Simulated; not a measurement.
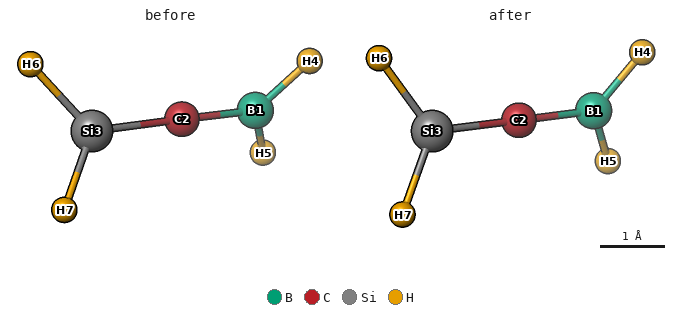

The structure of CH$_{4}$BSi (multiplicity 2) before (left) and after (right) a relaxation, at one scale.

The picture is a ball-and-stick view, seen from a free direction.

These are results of an electronic-structure code, UKS PBE0-D4/def2-TZVP, not measurements.

The input:
```yaml
crystal:
  periodic: [false, false, false]
  atoms:
    - {symbol: B, position_ang: [-1.325310, -0.146050, -0.958870]}
    - {symbol: C, position_ang: [-0.175810, -0.014750, -0.110010]}
    - {symbol: Si, position_ang: [1.239210, 0.139230, 0.903370]}
    - {symbol: H, position_ang: [-2.414370, 0.031190, -0.548930]}
    - {symbol: H, position_ang: [-1.205970, -0.439620, -2.093050]}
    - {symbol: H, position_ang: [1.511200, -0.613270, 2.132240]}
    - {symbol: H, position_ang: [2.371050, 1.043270, 0.675250]}
basis:
  gaussian: {orbitals: def2-TZVP}
magnetization: {spin_polarized: true, initial_magnetization: 1}
hamiltonian: {xc: pbe0, dispersion: d4}
relax: {f_tol: 0.005, max_steps: 200}
```

Launched with:
```bash
dft run in.yaml --threads 2 --pin off --events-out ev --progress --plain --max-ram 4352MiB
```

Describe what moved and what it gained.

Answer. The atom that moves furthest after the best rigid fit is H4 (0.19 Å). By element the largest moves are H 0.19 Å, C 0.05 Å, B 0.03 Å, Si 0.01 Å. Near-neighbour distances that change, for instance: C2–Si3 1.747 → 1.690 Å, B1–H4 1.177 → 1.202 Å, B1–C2 1.435 → 1.457 Å, Si3–H6 1.466 → 1.480 Å. Bond angles that change, for instance: H6–Si3–H7 107.7° → 113.8°, C2–Si3–H6 126.2° → 123.1°. Over 8 accepted moves (11 points after the start) the energy falls by 0.129 eV. Largest force component: 1.6 eV/Å at the start, 0.0026 eV/Å at the end. The line search rejected the trial steps at points 4, 6, 8 of the run, counted from 0.

Timing: the PBE0-D4/def2-TZVP relaxation behind this (7 atoms in its input) took 40 s (wall time) on 2 threads of Arm Neoverse V1. The host was shared, so the time is rough. The program was a development build.
